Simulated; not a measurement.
# I(V) of Au(111) / 4.5 Å vacuum / Re(0001)

Wanted: I(V), the biased transmission and the potential profile of Au(111) / 4.5 Å vacuum / Re(0001).

Calculated with an electronic-structure code; plane-wave DFT, LDA, PAW files; density and current solved under bias between two reservoirs (Landauer), atoms on ideal sites; PAW set soft_1.

## Step 1: The starting structure

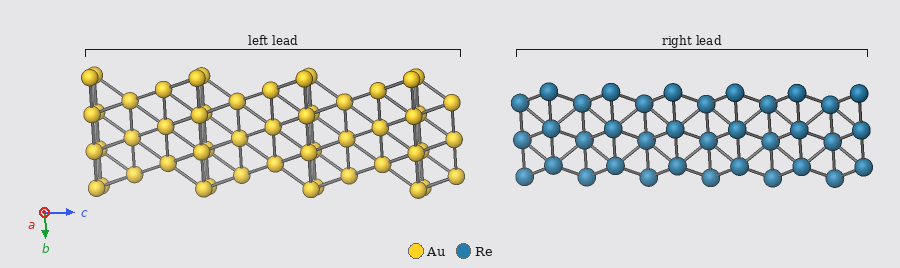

The cell as given, from the side, with the c axis across the page (gold yellow, rhenium blue). 1×3×1 cells are drawn. Some periodic images of atoms are drawn too.

The cell holds 23 atoms: 11 Au and 12 Re. Its edges and angles: a = 2.884 Å, b = 2.884 Å, c = 64.519 Å, α = 90.0°, β = 90.0°, γ = 120.0°. It derives from Au and Re. Regions: left lead, 11 atoms (11 Au); right lead, 12 atoms (12 Re). Vacuum lies along c.

## Step 2: Current against voltage

The density is solved on a 8×8 mesh with one point along the slab's normal, since vacuum closes the cell; the transmission takes a finer 22×22 mesh, because tunnelling weighs small parts of the zone. The current is taken at 300 K, and the energy step of 0.036 eV resolves that Fermi function; the density is filled with the wider smearing of 0.1 eV, which the coarser mesh needs. The outer part of each lead acts as a reservoir. Both signs of the bias are run because the two electrodes differ.

input.yaml reads:

```yaml
crystal:
  lattice:
    - [2.8837582304, 0.0, 0.0]
    - [-1.4418791152, 2.4974078859, 0.0]
    - [0.0, 0.0, 64.5194799194]
  atoms:
    - { symbol: Au, position: [0.0, 0.0, 0.1084943649] }
    - { symbol: Au, position: [0.3333333333, 0.6666666667, 0.1449884399] }
    - { symbol: Au, position: [0.6666666667, 0.3333333333, 0.1814825148] }
    - { symbol: Au, position: [0.0, 0.0, 0.2179765898] }
    - { symbol: Au, position: [0.3333333333, 0.6666666667, 0.2544706647] }
    - { symbol: Au, position: [0.6666666667, 0.3333333333, 0.2909647396] }
    - { symbol: Au, position: [0.0, 0.0, 0.3274588146] }
    - { symbol: Au, position: [0.3333333333, 0.6666666667, 0.3639528895] }
    - { symbol: Au, position: [0.6666666667, 0.3333333333, 0.4004469645] }
    - { symbol: Au, position: [0.0, 0.0, 0.4369410394] }
    - { symbol: Au, position: [0.3333333333, 0.6666666667, 0.4734351143] }
    - { symbol: Re, position: [0.3333333333, 0.6666666667, 0.5431814918] }
    - { symbol: Re, position: [0.6666666667, 0.3333333333, 0.574847323] }
    - { symbol: Re, position: [0.3333333333, 0.6666666667, 0.6065131542] }
    - { symbol: Re, position: [0.6666666667, 0.3333333333, 0.6381789854] }
    - { symbol: Re, position: [0.3333333333, 0.6666666667, 0.6698448166] }
    - { symbol: Re, position: [0.6666666667, 0.3333333333, 0.7015106478] }
    - { symbol: Re, position: [0.3333333333, 0.6666666667, 0.733176479] }
    - { symbol: Re, position: [0.6666666667, 0.3333333333, 0.7648423102] }
    - { symbol: Re, position: [0.3333333333, 0.6666666667, 0.7965081414] }
    - { symbol: Re, position: [0.6666666667, 0.3333333333, 0.8281739727] }
    - { symbol: Re, position: [0.3333333333, 0.6666666667, 0.8598398039] }
    - { symbol: Re, position: [0.6666666667, 0.3333333333, 0.8915056351] }
kpoints:
  mp_grid: { grid: [8, 8, 1] }
hamiltonian:
  xc: lda
  pseudopotentials: { kind: paw, paw: { folder: soft_1 }, xc_functional: pbe }
scf:
  occupations: { method: fermi_dirac, width: 0.1 }
  max_iter: 80
output:
  current_voltage:
    leads: [[4, 5], [16, 18]]
    bias: [0.8, -0.8, 1.6, -1.6]
    kmesh: [22, 22]
    de: 0.036
    electrode_ends: [10, 11]
  write_potential: true
  write_density: true
  volumetric_format: npy
  elf: true
```

Command:

```console
dft run input.yaml --threads 4 --pin off --max-ram 15360MiB --backend cpu --events-out ev --progress --plain --runs-dir out
```

Numbers of over 12 decimals in the logs are rounded to 6 here.

The log of the run:

```text
Engine: dft, aarch64-unknown-linux-gnu
Pseudopotentials: kind: paw
Pseudopotential: Au, paw, valence charge 19, recommended cutoff 420 eV (normal), soft_1/Au.paw
Pseudopotential: Re, paw, valence charge 15, recommended cutoff 420 eV (normal), soft_1/Re.paw
Functional definition: SPW92
  exchange = slater_x
  correlation = pw_c
Crystal: 23 atoms, lattice volume = 464.664 Å³
Basis set: ecut = 420 eV, 9083 PW (Γ)
Bands: 234, of which v1, the nominal top of the filled ones, is band 195 counted from 1 (194 counted from 0)
Symmetry: 6 space group operations
Space group: P3m1 (ITA 156), of the structure as read, at distance tolerance 7.7e-5 Å
k-points: 10 of 64 (time reversal used)
Non-local potential: Au, projectors of the file, l = 0: 3, l = 1: 2, l = 2: 2, l = 3: 1
Non-local potential: Re, projectors of the file, l = 0: 3, l = 1: 2, l = 2: 2, l = 3: 1
PAW form: soft (Blöchl's): semilocal exchange-correlation on the pseudo side does not see the compensation charge
PAW frozen core: Au, regenerated for the run's functional, and the local potential with it (the file was generated under x = pbe(κ = 0.804, μ = 0.219515), c = pbe(β = 0.066725))
PAW frozen core: Re, regenerated for the run's functional, and the local potential with it (the file was generated under x = pbe(κ = 0.804, μ = 0.219515), c = pbe(β = 0.066725))
PAW one-centre angular grid: Au, 590 points (default); XC on 64 Gauss nodes
PAW one-centre angular grid: Re, 590 points (default); XC on 64 Gauss nodes
Initial wavefunctions: pseudopotential atomic-orbital guess
Functional: x = slater, c = lda
SCF iter   1: F=—  HF=-268857.900885 eV  |F-HF|=—  |Δ(HF+E_count)|=         —  Δρ=1.46e-1  dr2=2.18e4  ethr=3.10e-3  ⟨swp⟩=6.9  Hψ=8820  notcnv=0  defer=18
preconditioner: auto → LDOS  [metal: Δε(μ)=0.007 eV  Ē_g=6.154 eV  σ=0.100 eV  W_gap=0.02  n_scr=156 (ndim 8)  ℏωp=24.7 eV  f_vac=0.190  D(μ)=33.87/eV (n_scr^D=392)  β→1.0]
SCF iter   2: F=—  HF=-268835.457024 eV  |F-HF|=—  |Δ(HF+E_count)|=    2.24e1  Δρ=5.72e-2  dr2=9.53e2  ethr=3.10e-3  ⟨swp⟩=3.1  Hψ=5742  notcnv=0  defer=66
SCF iter   3: F=—  HF=-268830.816818 eV  |F-HF|=—  |Δ(HF+E_count)|=    4.64e0  Δρ=3.94e-2  dr2=1.83e2  ethr=3.10e-3  ⟨swp⟩=3.5  Hψ=5474  notcnv=0  defer=129
SCF iter   4: F=—  HF=-268827.151296 eV  |F-HF|=—  |Δ(HF+E_count)|=    3.67e0  Δρ=7.47e-3  dr2=3.01e1  ethr=3.10e-3  ⟨swp⟩=2.6  Hψ=3953  notcnv=0  defer=143
SCF iter   5: F=—  HF=-268827.015606 eV  |F-HF|=—  |Δ(HF+E_count)|=   1.36e-1  Δρ=2.88e-3  dr2=1.42e0  ethr=3.10e-3  ⟨swp⟩=2.0  Hψ=2703  notcnv=0  defer=138
SCF iter   6: F=—  HF=-268826.973752 eV  |F-HF|=—  |Δ(HF+E_count)|=   4.19e-2  Δρ=9.39e-4  dr2=2.84e-1  ethr=3.66e-4  ⟨swp⟩=2.1  Hψ=3340  notcnv=0  defer=137
SCF iter   7: F=—  HF=-268826.972580 eV  |F-HF|=—  |Δ(HF+E_count)|=   1.17e-3  Δρ=4.16e-4  dr2=1.40e-1  ethr=7.31e-5  ⟨swp⟩=1.7  Hψ=2537  notcnv=0  defer=128
SCF iter   8: F=—  HF=-268826.972444 eV  |F-HF|=—  |Δ(HF+E_count)|=   1.36e-4  Δρ=1.59e-4  dr2=1.07e-2  ethr=3.60e-5  ⟨swp⟩=1.3  Hψ=2251  notcnv=0  defer=128
SCF iter   9: F=—  HF=-268826.972442 eV  |F-HF|=—  |Δ(HF+E_count)|=   2.18e-6  Δρ=4.27e-5  dr2=2.11e-4  ethr=2.75e-6  ⟨swp⟩=1.3  Hψ=2456  notcnv=0  defer=128
SCF iter  10: F=—  HF=-268826.972500 eV  |F-HF|=—  |Δ(HF+E_count)|=   5.79e-5  Δρ=3.82e-5  dr2=9.50e-5  ethr=5.42e-8  ⟨swp⟩=2.1  Hψ=3215  notcnv=0  defer=128
SCF iter  11: F=—  HF=-268826.973570 eV  |F-HF|=—  |Δ(HF+E_count)|=   1.07e-3  Δρ=4.91e-5  dr2=2.21e-5  ethr=2.44e-8  ⟨swp⟩=2.0  Hψ=3371  notcnv=0  defer=128
SCF iter  12: F=—  HF=-268826.973564 eV  |F-HF|=—  |Δ(HF+E_count)|=   5.52e-6  Δρ=6.52e-6  dr2=4.63e-7  ethr=5.68e-9  ⟨swp⟩=2.5  Hψ=3372  notcnv=0  defer=128
SCF iter  13: F=-268826.973564 eV  HF=-268826.973564 eV  |F-HF|=2.91e-8  |Δ(HF+E_count)|=   7.70e-8  Δρ=2.07e-6  dr2=4.14e-8  ethr=2.57e-11  ⟨swp⟩=12.8  Hψ=8452  notcnv=0
SCF 1 converged in 13 iterations: F = -268826.973564 eV  dr2 = 4.14e-8
  greatest PAW one-centre occupation: 1.001 electrons in one spin orbital (limit 2), on the Au atom at site 3 (counted from 0), in its partial waves of l = 0
bias +0 V, iteration  1: dr2 1.31e-1 eV, mean Fermi level 16.0518 eV
bias +0 V, iteration  2: dr2 1.77e-3 eV, mean Fermi level 16.0487 eV
bias +0 V, iteration  3: dr2 6.54e-4 eV, mean Fermi level 16.0527 eV
bias +0 V, iteration  4: dr2 1.05e-4 eV, mean Fermi level 16.0523 eV
bias +0 V, iteration  5: dr2 1.06e-5 eV, mean Fermi level 16.0522 eV
bias +0 V, iteration  6: dr2 1.01e-6 eV, mean Fermi level 16.0521 eV
bias +0 V, iteration  7: dr2 1.10e-7 eV, mean Fermi level 16.0521 eV
bias +0 V, iteration  8: dr2 6.01e-9 eV, mean Fermi level 16.0521 eV
bias +0.8 V, iteration  1: dr2 4.09e2 eV, mean Fermi level 16.2855 eV
bias +0.8 V, iteration  2: dr2 1.31e2 eV, mean Fermi level 16.1422 eV
bias +0.8 V, iteration  3: dr2 5.12e-1 eV, mean Fermi level 16.0445 eV
bias +0.8 V, iteration  4: dr2 7.11e-2 eV, mean Fermi level 16.0453 eV
bias +0.8 V, iteration  5: dr2 8.79e-3 eV, mean Fermi level 16.0461 eV
bias +0.8 V, iteration  6: dr2 7.44e-4 eV, mean Fermi level 16.0465 eV
bias +0.8 V, iteration  7: dr2 1.82e-3 eV, mean Fermi level 16.0465 eV
bias +0.8 V, iteration  8: dr2 6.15e-5 eV, mean Fermi level 16.0465 eV
bias +0.8 V, iteration  9: dr2 1.88e-5 eV, mean Fermi level 16.0466 eV
bias +0.8 V, iteration 10: dr2 1.16e-6 eV, mean Fermi level 16.0466 eV
bias +0.8 V, iteration 11: dr2 1.36e-7 eV, mean Fermi level 16.0466 eV
bias +0.8 V, iteration 12: dr2 1.03e-8 eV, mean Fermi level 16.0466 eV
bias -0.8 V, iteration  1: dr2 9.37e-2 eV, mean Fermi level 16.0528 eV
bias -0.8 V, iteration  2: dr2 1.76e-2 eV, mean Fermi level 16.0513 eV
bias -0.8 V, iteration  3: dr2 3.71e-3 eV, mean Fermi level 16.0503 eV
bias -0.8 V, iteration  4: dr2 1.99e-4 eV, mean Fermi level 16.0500 eV
bias -0.8 V, iteration  5: dr2 4.14e-5 eV, mean Fermi level 16.0502 eV
bias -0.8 V, iteration  6: dr2 1.04e-5 eV, mean Fermi level 16.0501 eV
bias -0.8 V, iteration  7: dr2 7.85e-8 eV, mean Fermi level 16.0501 eV
bias +1.6 V, iteration  1: dr2 2.27e0 eV, mean Fermi level 16.0411 eV
bias +1.6 V, iteration  2: dr2 8.88e-2 eV, mean Fermi level 16.0407 eV
bias +1.6 V, iteration  3: dr2 2.53e-2 eV, mean Fermi level 16.0378 eV
bias +1.6 V, iteration  4: dr2 7.85e-3 eV, mean Fermi level 16.0397 eV
bias +1.6 V, iteration  5: dr2 1.24e-3 eV, mean Fermi level 16.0390 eV
bias +1.6 V, iteration  6: dr2 4.51e-4 eV, mean Fermi level 16.0388 eV
bias +1.6 V, iteration  7: dr2 6.23e-5 eV, mean Fermi level 16.0389 eV
bias +1.6 V, iteration  8: dr2 3.30e-6 eV, mean Fermi level 16.0388 eV
bias +1.6 V, iteration  9: dr2 6.33e-7 eV, mean Fermi level 16.0388 eV
bias +1.6 V, iteration 10: dr2 1.32e-7 eV, mean Fermi level 16.0388 eV
bias +1.6 V, iteration 11: dr2 1.17e-8 eV, mean Fermi level 16.0388 eV
bias -1.6 V, iteration  1: dr2 5.11e-1 eV, mean Fermi level 16.0586 eV
bias -1.6 V, iteration  2: dr2 1.62e-1 eV, mean Fermi level 16.0520 eV
bias -1.6 V, iteration  3: dr2 2.27e-2 eV, mean Fermi level 16.0480 eV
bias -1.6 V, iteration  4: dr2 1.30e-2 eV, mean Fermi level 16.0494 eV
bias -1.6 V, iteration  5: dr2 8.99e-4 eV, mean Fermi level 16.0484 eV
bias -1.6 V, iteration  6: dr2 8.09e-5 eV, mean Fermi level 16.0479 eV
bias -1.6 V, iteration  7: dr2 1.03e-5 eV, mean Fermi level 16.0480 eV
bias -1.6 V, iteration  8: dr2 7.28e-6 eV, mean Fermi level 16.0481 eV
bias -1.6 V, iteration  9: dr2 1.46e-7 eV, mean Fermi level 16.0481 eV
bias -1.6 V, iteration 10: dr2 2.89e-8 eV, mean Fermi level 16.0481 eV
transmission: 196 of 1924 steps passed
transmission: 385 of 1924 steps passed
[...]
transmission: 2080 of 2080 steps passed
WARN: The output density's exchange-correlation potential varies sharply where the density is thin. Do not read a vacuum level from v_tot or v_xc, or from such a field of the output density. On a cell that repeats whose density bears no net charge and no dipole along the vacuum's axis use v_es (v_loc + v_h of the components); under efield.dipole_correction with no amplitude use v_es + v_field, which holds any externa [...]
SCF converged after 13 iterations
Free energy (F): -268826.973564 eV
Harris-Foulkes:  -268826.973564 eV  (|F-HF|=2.91e-8)
Internal energy: -268826.344335 eV  (E = F + TS)
E sigma→0 (E₀):  -268826.658950 eV
Entropy (-TS):   -0.629230 eV (-27.358 meV/atom)
Fermi energy:    16.045835 eV
--- Per-component energies (eV) ---
  E_band       = -5514.986813
  E_kinetic    = 12638.332736
  E_local      = -630918.582940  (includes V_loc(G=0)·N_el)
  E_nonlocal   = 2198.054081
  E_hartree    = 311612.685868
  E_xc         = -6599.425426
  E_vxc        = -6353.272754  (∫ρ·V_xc dr)
  E_paw        = -205286.426100  (= ΣΔE_a)
  E_vpaw       = -6304.931217  (= ΣTr[D̂ρ^β])
  E_aug_tail   = 0.017979  (compensation charges beyond the density's cutoff)
  E_ewald      = 247519.419221
  E_core_change = 9.580245  (= ΣΔE_core)
  E_smearing   = -0.629230  (= −TS)
  E_closure    = -0.000000  (closes the sum)
  Σ components = -268826.973564   (vs F -268826.973564, Δ=0.00e0)
--- Band table (eV; the first three rows and the last of 10) ---
  k-point 0: bands = [... 191 lower, 14.7737, 14.7737, 15.0268, 15.0436, 15.0436, 15.1644, 15.1909, 15.1909, ... 35 higher]
  k-point 1: bands = [... 191 lower, 14.8118, 14.8703, 14.8990, 14.9157, 14.9495, 15.1866, 15.2109, 15.5020, ... 35 higher]
  k-point 2: bands = [... 191 lower, 15.1613, 15.1836, 15.3282, 15.4203, 15.5542, 15.6545, 15.8995, 15.9269, ... 35 higher]
  k-point 9: bands = [... 191 lower, 17.7208, 17.9148, 17.9258, 18.0877, 18.1230, 18.1663, 18.2173, 18.3762, ... 35 higher]
--- Current–voltage curve ---
  leads      : [4, 5] from 7.00 to 30.55 and [16, 18] from 35.05 to 57.52 Å, reservoirs outside 21.98 and 43.22
  electrodes : end at 30.55 and 35.05 Å
  density    : 258 bands, filled at a thermal energy of 1.000e-1 eV; current at 300 K
  bias (V)   current (A)   every other point   every other energy   edges, levels   drop (V)   electrons moved   misfit (meV)   iterations
        +0      0.0000e0            0.0000e0             0.0000e0        0.0000e0     +0.000            0.00e0           49.1   8
      +0.8     6.3911e-6           5.9697e-6            6.3825e-6       4.5635e-7     +0.731           8.69e-3           49.9   12
      -0.8    -6.8772e-6          -6.0772e-6           -6.8806e-6       1.5450e-7     -0.737          -1.14e-2           52.5   7
      +1.6     1.5086e-5           1.3748e-5            1.5083e-5       9.7030e-8     +1.473           1.30e-2           89.6   11
      -1.6    -1.3978e-5          -1.3391e-5           -1.3965e-5       4.9496e-8     -1.477          -2.02e-2           80.3   10
  At 0 V the conductance is 5.4767e-6 S, 7.6045e13 S/m².
```

The job ended after 23 min (4 threads of Arm Neoverse V1, shared host; peak memory 3.2 GiB; 66 min of CPU time).

In the SCF lines HF is the Harris–Foulkes energy and dr2 the Hartree energy of the density residual, in eV; the loop may stop once dr2 is under the threshold and the program's other checks hold. Hψ counts applications of the Hamiltonian.

This step gave:

| Quantity | Value |
| --- | --- |
| free energy | -268826.9736 eV |
| energy at zero smearing | -268826.6589 eV |
| Fermi energy | 16.05 eV |
| conductance at 0 V | 7.60e13 S/m² |
| conductance at 0 V per cell | 0.07068 G₀ |
| current at 0.8 V | 6.39e-6 A |
| voltage drop at 0.8 V | 0.7311 V |
| current at -0.8 V | -6.88e-6 A |
| voltage drop at -0.8 V | -0.7373 V |
| current at 1.6 V | 1.51e-5 A |
| voltage drop at 1.6 V | 1.473 V |
| current at -1.6 V | -1.40e-5 A |
| voltage drop at -1.6 V | -1.477 V |
| cell area | 7.202 Å² |
| I/V at the lowest positive bias, per cell | 0.1031 G₀ |

Cell area 7.202 Å². The current through one cell, I by bias:

| bias (V) | current through one cell, I (μA) |
| --- | --- |
| -1.60 | -14.0 |
| -0.80 | -6.88 |
| 0.00 | 0 |
| 0.80 | 6.39 |
| 1.60 | 15.1 |

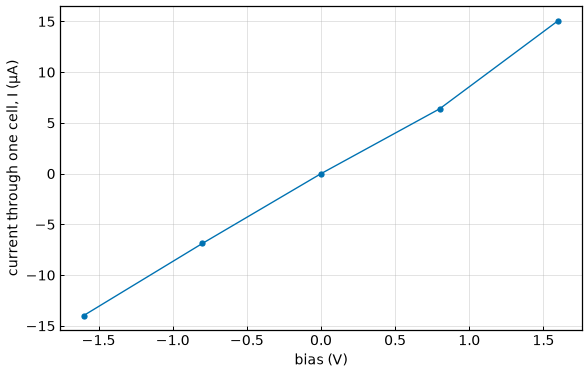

Current through one cell, I, plotted against bias.

Curves for up to five of the biases; the window between the two Fermi levels is ±V/2. The transmission per spin, zone mean by energy, zero at the mean Fermi level; read off at these points:

| energy (eV) | 0 V | 0.8 V | -0.8 V | 1.6 V | -1.6 V |
| --- | --- | --- | --- | --- | --- |
| -1.00 | - | - | - | 0.0926 | 0.0812 |
| -0.80 | - | - | - | 0.0772 | 0.0979 |
| -0.60 | - | 0.124 | 0.145 | 0.0473 | 0.122 |
| -0.50 | - | 0.0877 | 0.172 | 0.0634 | 0.126 |
| -0.40 | - | 0.0790 | 0.157 | 0.0468 | 0.103 |
| -0.25 | 0.127 | 0.0633 | 0.144 | 0.0958 | 0.156 |
| -0.20 | 0.115 | 0.0669 | 0.124 | 0.106 | 0.181 |
| 0.00 | 0.0736 | 0.0749 | 0.106 | 0.164 | 0.154 |
| 0.14 | 0.0724 | 0.119 | 0.106 | 0.141 | 0.100 |
| 0.20 | 0.0634 | 0.137 | 0.0905 | 0.160 | 0.0964 |
| 0.32 | - | 0.177 | 0.0865 | 0.169 | 0.0768 |
| 0.40 | - | 0.162 | 0.0678 | 0.174 | 0.0824 |
| 0.60 | - | 0.133 | 0.0787 | 0.156 | 0.0689 |
| 0.80 | - | - | - | 0.149 | 0.0773 |
| 0.86 | - | - | - | 0.164 | 0.0851 |
| 1.00 | - | - | - | 0.161 | 0.0782 |

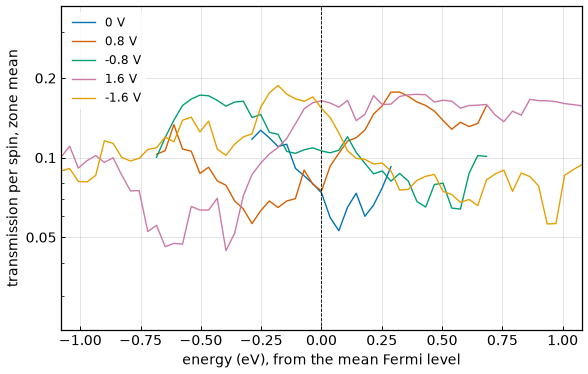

Transmission per spin, zone mean, plotted against energy.

Table of open channels of the leads at 0 V, zone mean by energy, zero at the Fermi level:

```csv
energy (eV),channels left,channels right
-0.288,0.775,1.64
-0.252,0.800,1.63
-0.216,0.800,1.68
-0.180,0.800,1.53
-0.144,0.800,1.55
-0.108,0.800,1.44
-0.072,0.800,1.62
-0.036,0.800,1.67
0.000,0.800,1.57
0.036,0.800,1.51
0.072,0.800,1.44
0.108,0.800,1.47
0.144,0.800,1.56
0.180,0.800,1.46
0.216,0.787,1.47
0.252,0.787,1.46
0.288,0.787,1.47
```

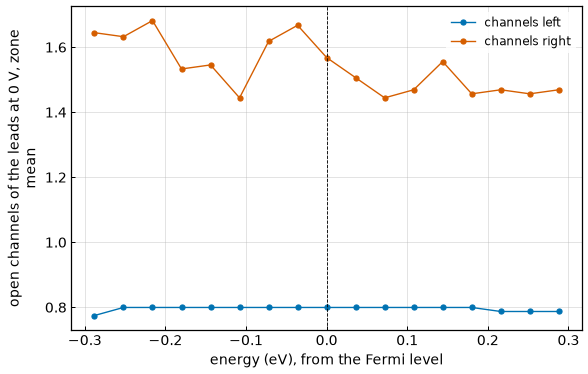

Open channels of the leads at 0 V, zone mean against energy.

Hartree potential energy less that at 0 V, planar mean against z:

```csv
z (Å),0.8 V (eV),-0.8 V (eV),1.6 V (eV),-1.6 V (eV)
0,-0.0208,0.0127,-0.0443,0.0283
10,0.391,-0.393,0.779,-0.789
20,0.357,-0.359,0.708,-0.722
30,0.336,-0.330,0.674,-0.619
40,-0.365,0.371,-0.754,0.735
50,-0.402,0.393,-0.807,0.787
60,-0.353,0.345,-0.709,0.691
```

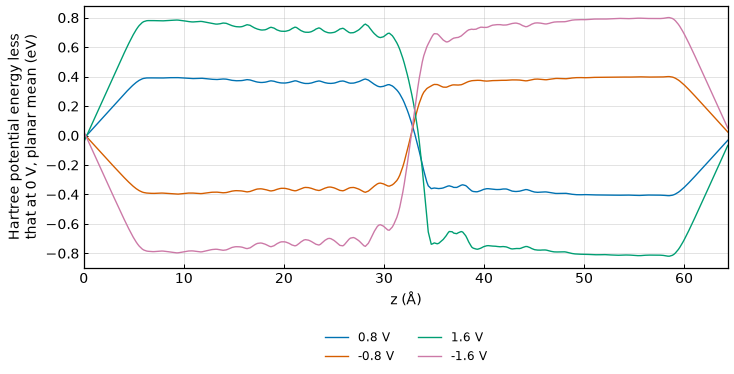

Hartree potential energy less that at 0 V, planar mean, plotted against z.

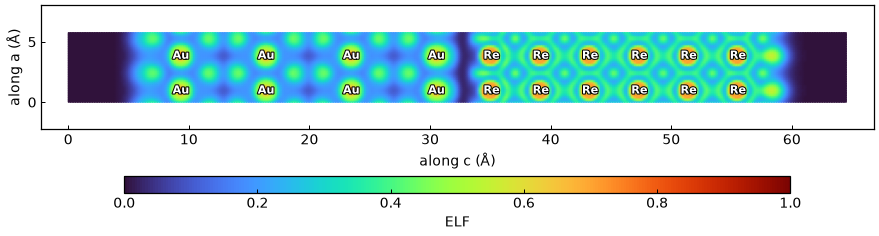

ELF in the ca plane at fractional y = 0.667, with atoms of Au and Re within 0.2 Å of it. It is the smooth field of the valence electrons, not physical close to the nuclei.

[end of part 1 of 2]

[Logs are printed without paths, hosts, clocks, repeated set-up lines and the standing remarks that a program may print on its own settings, such as how far it seeks lower states.]

[Hosts, paths, dates, database ids (printed as entryN), source tags and the programs' standing remarks are cut or masked in the printed files.]
